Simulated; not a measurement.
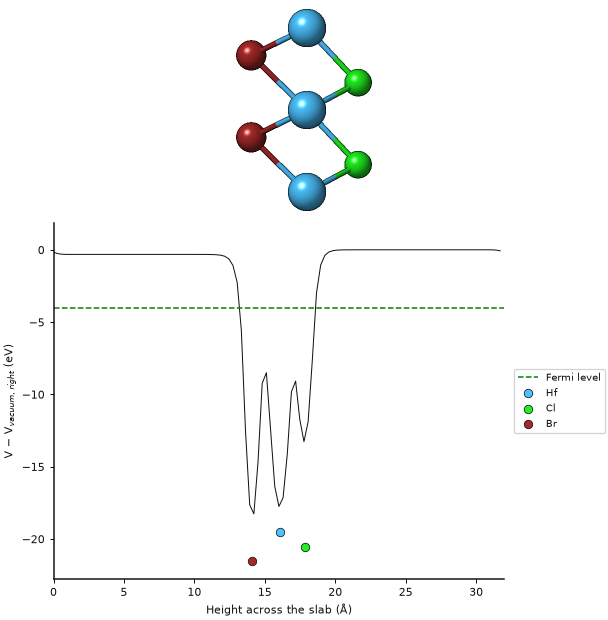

Plane-averaged electrostatic potential energy of an electron across the slab; circles at the bottom mark the heights of the atoms. The structure is drawn too.

System: HfBrCl (slab), 3 atoms in the cell, 1T type; a = 3.32 Å, b = 3.32 Å, c = 32.00 Å, α = 90.00°, β = 90.00°, γ = 120.00°.

Level of theory: DFT HSE06+D3(BJ), scalar-relativistic, plane waves, PAW, no spin polarisation, 9×9×1 k mesh, Gaussian smearing of 0.1 eV.

Read off the work function of each face.

The work function is 4.01 eV at the right face and 3.69 eV at the left.

How thick are slab and vacuum?

The outermost atoms are 3.8 Å apart, which leaves 28.2 Å of vacuum in a cell 32.0 Å high.

Do the two faces differ, and what does that say about the slab's dipole?

The vacuum levels differ by 0.32 eV, so the slab carries a dipole along its normal.

Spin-orbit coupling is left out, which matters for Hf.

Run time: the HSE06+D3(BJ) single point behind this (3 atoms in its input) needed 29 min of wall time on one thread (processor not recorded). The program was a development build.
